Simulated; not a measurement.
**Run report: C2H3O2 (charge +1), geometry relaxation (part 2 of 2)**

C2H3O2, charge +1; UKS PBE0/def2-SVP. It belongs to a series of runs on one base structure; here: end point B relaxed.

Geometry of the input (Å):
```
C  -0.6100  0.9836  -0.0654
O  0.3939  0.4768  0.4073
C  0.7188  -1.0499  0.1140
O  -0.0144  -1.6263  -0.5564
H  -1.3132  0.4186  -0.6998
H  -0.8198  2.0393  0.1469
H  1.2017  0.6032  0.9654
```

### Trajectory as extended XYZ, continued
```
7
Properties=species:S:1:pos:R:3:forces:R:3 step=5 energy=-6194.91405
C    -0.6147    1.1944   -0.0802    0.0335   0.0527  -0.1665
O     0.5065    0.6803    0.0529    0.0570   0.6262   0.0881
C     0.7401   -1.7546    0.3621   -0.3756  -0.6453  -0.4684
O     0.0303   -1.9824   -0.4902    0.4178  -0.1127   0.4943
H    -1.1548    0.7969   -0.9615   -0.2136   0.2901   0.2158
H    -1.0209    1.9714    0.6119    0.1573  -0.3515  -0.2428
H     1.0706    0.9391    0.8171   -0.0763   0.1405   0.0794
7
Properties=species:S:1:pos:R:3:forces:R:3 step=7 energy=-6195.09489
C    -0.6196    1.3065   -0.0950   -0.1249  -0.1886  -0.1849
O     0.5187    0.8269   -0.0025    0.1738   0.2059   0.1274
C     0.7461   -1.9874    0.3905   -0.3869  -0.2434  -0.5328
O     0.1192   -2.3504   -0.4793    0.3984   0.1200   0.5376
H    -1.2035    1.0286   -0.9931    0.1491   0.0428   0.0958
H    -1.0408    1.9528    0.6844   -0.0781   0.1911   0.1567
H     1.0369    1.0683    0.8070   -0.1315  -0.1278  -0.1998
7
Properties=species:S:1:pos:R:3:forces:R:3 step=9 energy=-6195.13669
C    -0.6383    1.3768   -0.0886    0.0525   0.0613  -0.0780
O     0.4967    0.8812   -0.0333   -0.0449   0.0782   0.2024
C     0.7475   -2.0354    0.3680    0.1049   0.2089   0.1902
O     0.2072   -2.5901   -0.4459   -0.1004  -0.2580  -0.1894
H    -1.2090    1.1555   -1.0020   -0.0669   0.0248  -0.0621
H    -1.0516    2.0079    0.7177    0.0245  -0.0615   0.0370
H     1.0046    1.0493    0.7961    0.0304  -0.0538  -0.1000
7
Properties=species:S:1:pos:R:3:forces:R:3 step=11 energy=-6195.15623
C    -0.6438    1.4053   -0.0926    0.0323   0.0111  -0.0069
O     0.4869    0.8978   -0.0513   -0.0598   0.0964   0.0832
C     0.7403   -2.0323    0.3651   -0.1802  -0.0983  -0.2454
O     0.2459   -2.6761   -0.4175    0.1842   0.0637   0.2471
H    -1.2122    1.2298   -1.0203   -0.0127   0.0491   0.0121
H    -1.0588    1.9938    0.7467    0.0362  -0.0584  -0.0380
H     0.9987    1.0269    0.7819    0.0001  -0.0636  -0.0521
7
Properties=species:S:1:pos:R:3:forces:R:3 step=13 energy=-6195.19671
C    -0.6537    1.4475   -0.1026   -0.0023   0.0331  -0.0181
O     0.4548    0.8901   -0.1175   -0.1713   0.1221  -0.0209
C     0.7305   -1.9606    0.3766   -0.4734  -0.7982  -0.8119
O     0.3429   -2.7596   -0.3282    0.4849   0.7600   0.8245
H    -1.2163    1.4260   -1.0563    0.0954   0.0590   0.1781
H    -1.0574    1.9334    0.8093    0.0594  -0.1093  -0.1517
H     0.9562    0.8684    0.7306    0.0073  -0.0667   0.0000
7
Properties=species:S:1:pos:R:3:forces:R:3 step=15 energy=-6195.30382
C    -0.6679    1.5374   -0.1139   -0.0068   0.0444  -0.0723
O     0.4176    0.9522   -0.2462   -0.1894  -0.0532   0.0870
C     0.7389   -1.9372    0.4043   -0.1984  -0.3640  -0.3763
O     0.4970   -2.8972   -0.1353    0.2104   0.4415   0.3954
H    -1.1849    1.8062   -1.0580    0.1311   0.0737   0.2626
H    -1.0949    1.7717    0.8841    0.0493  -0.1132  -0.2086
H     0.8512    0.6121    0.5770    0.0038  -0.0292  -0.0876
7
Properties=species:S:1:pos:R:3:forces:R:3 step=16 energy=-6195.16062 accepted=F
C    -0.6628    1.5491   -0.1102   -0.0230   0.0788  -0.1793
O     0.3940    0.9205   -0.2836   -0.2083   0.2746   0.2112
C     0.6611   -1.8066    0.3041   -0.2513  -6.5149  -1.5262
O     0.6064   -2.9515    0.0168    0.3290   6.4555   1.6484
H    -1.1439    1.9552   -1.0357    0.2395  -0.1319   0.5334
H    -1.1018    1.6911    0.9049    0.0977  -0.0606  -0.3708
H     0.8041    0.4874    0.5157   -0.1835  -0.1016  -0.3167
7
Properties=species:S:1:pos:R:3:forces:R:3 step=18 energy=-6195.37150
C    -0.6736    1.5488   -0.1156    0.2270   0.2344  -0.0927
O     0.3871    0.9359   -0.2996    0.2201  -0.3819   0.7836
C     0.6973   -1.8476    0.3504   -0.1474  -1.5142  -0.5050
O     0.5933   -2.9224    0.0016    0.2048   1.5912   0.5956
H    -1.1389    1.9854   -1.0195    0.0267  -0.0390   0.1693
H    -1.1053    1.6852    0.8923   -0.0719  -0.1251  -0.0621
H     0.7971    0.4599    0.5025   -0.4593   0.2345  -0.8887
7
Properties=species:S:1:pos:R:3:forces:R:3 step=20 energy=-6195.55839
C    -0.6484    1.5989   -0.1060    0.2145  -0.7367   0.2479
O     0.3637    0.9340   -0.3792   -0.2428   0.1542   0.2444
C     0.7022   -1.7636    0.3660   -0.0137  -0.8821  -0.1614
O     0.6778   -2.8750    0.1746    0.0710   1.0727   0.2648
H    -1.0460    2.2251   -0.9129    0.0215   0.3446  -0.0113
H    -1.1520    1.4995    0.8806    0.0906   0.1237  -0.2624
H     0.6597    0.2264    0.2890   -0.1411  -0.0764  -0.3220
7
Properties=species:S:1:pos:R:3:forces:R:3 step=22 energy=-6195.67261
C    -0.6367    1.5763   -0.1149   -0.0205  -0.9757   1.7276
O     0.3275    0.8840   -0.4718   -0.6444   0.2369   0.0449
C     0.6874   -1.6195    0.3725    0.0258  -0.7813  -0.0766
O     0.7725   -2.7385    0.3582    0.0040   0.6799   0.1357
H    -0.8710    2.4452   -0.7361   -0.1497   0.3048  -0.0658
H    -1.2222    1.3252    0.8689    0.7540   0.4131  -1.7086
H     0.4994   -0.0274    0.0353    0.0307   0.1222  -0.0572
7
Properties=species:S:1:pos:R:3:forces:R:3 step=24 energy=-6195.80772
C    -0.6197    1.5801   -0.0880    0.1042  -0.0981  -0.0465
O     0.2734    0.8838   -0.5707   -0.0022  -0.0942   0.0732
C     0.6581   -1.6306    0.3392   -0.1645   0.7127  -0.1696
O     0.8553   -2.7033    0.5546    0.1566  -0.7408   0.1934
H    -0.7775    2.5723   -0.5323   -0.0543   0.1328   0.0025
H    -1.2315    1.2154    0.7523   -0.1153   0.0490   0.0768
H     0.3991   -0.0725   -0.1431    0.0756   0.0386  -0.1296
7
Properties=species:S:1:pos:R:3:forces:R:3 step=26 energy=-6195.81620
C    -0.6165    1.5756   -0.0806   -0.1235   0.2252   0.0039
O     0.2658    0.8917   -0.5953    0.0883  -0.1669  -0.0009
C     0.6513   -1.6450    0.3147   -0.0072   0.0325  -0.0059
O     0.8734   -2.6942    0.6282    0.0034  -0.0160   0.0041
H    -0.7498    2.5970   -0.4738   -0.0243  -0.0006   0.0268
H    -1.2561    1.1997    0.7390    0.0397  -0.0448  -0.0163
H     0.3890   -0.0796   -0.2201    0.0236  -0.0294  -0.0116
7
Properties=species:S:1:pos:R:3:forces:R:3 step=28 energy=-6195.81708
C    -0.6160    1.5773   -0.0819    0.0042   0.0018  -0.0047
O     0.2663    0.8897   -0.5967   -0.0053   0.0027   0.0041
C     0.6492   -1.6409    0.3148    0.0020  -0.0031  -0.0004
O     0.8711   -2.6892    0.6315   -0.0014   0.0032  -0.0005
H    -0.7518    2.6007   -0.4680   -0.0002  -0.0014   0.0002
H    -1.2512    1.1914    0.7356   -0.0006  -0.0007   0.0010
H     0.3894   -0.0837   -0.2231    0.0012  -0.0025   0.0003
```

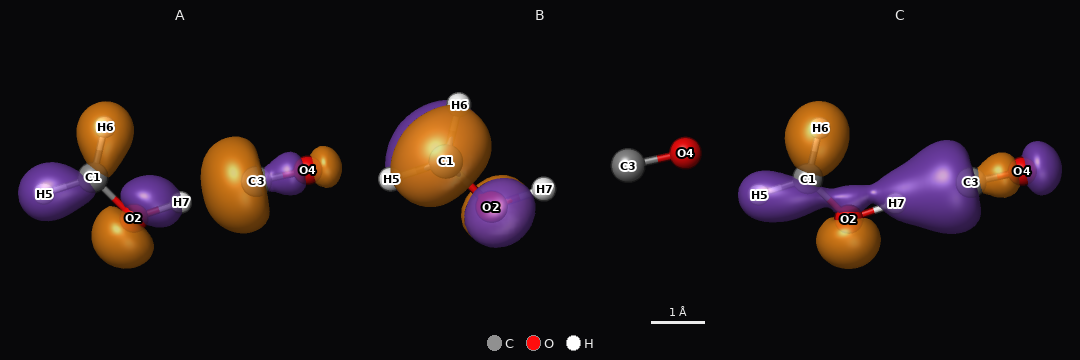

**Figure 1.** Three frontier orbitals at ±0.15 Å⁻³ᐟ² (orange and purple are the two phases). C is the HOMO−1 (α) (−18.07 eV). It lies mainly on C3 (35 %), O2 (20 %), C1 (15 %) and O4 (10 %); it is symmetric in the molecular plane (σ or in-plane lone-pair type). A is the HOMO (α) (−16.46 eV). It lies mainly on C3 (35 %), O2 (30 %) and C1 (10 %); it is symmetric in the molecular plane (σ or in-plane lone-pair type). B is the LUMO (α) (−8.95 eV). Its weight (Hirshfeld) is mainly on C1 (60 %) and O2 (30 %); it changes sign across the molecular plane (π type); π-antibonding (a node) across C1–O2. The HOMO–LUMO gap is 7.51 eV between the orbital energies.

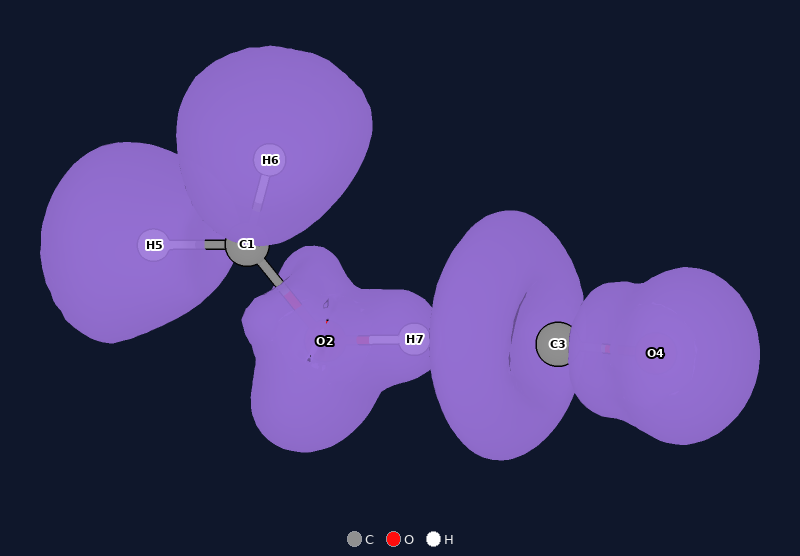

**Figure 2.** Isosurface of the electron localisation function at 0.75 (purple), seen at a tilt. Only the valence region is drawn (cores and ρ < 0.01 e/Å³ removed). Values along some short contacts: C3···H7 (1.67 Å): the ELF peaks at about 1 between the atoms (a non-bonded, intermolecular contact). C–O (1.12 Å): the ELF peaks at about 0.85 between the atoms (a multiple bond by its length, whose ELF region spreads away from the axis).

### Results in brief

- outcome: converged
- total energy: −6195.8171 eV
- mean-field energy: −6195.8171 eV
- largest force (length of the vector) at the end: 0.007 eV/Å
- wall time: 28 s (CPU time 53 s)
- peak memory: 0.19 GiB

Hardware: 2 threads of AMD EPYC 9R14 (Zen 4). The host was shared with other jobs. The program was a development build.
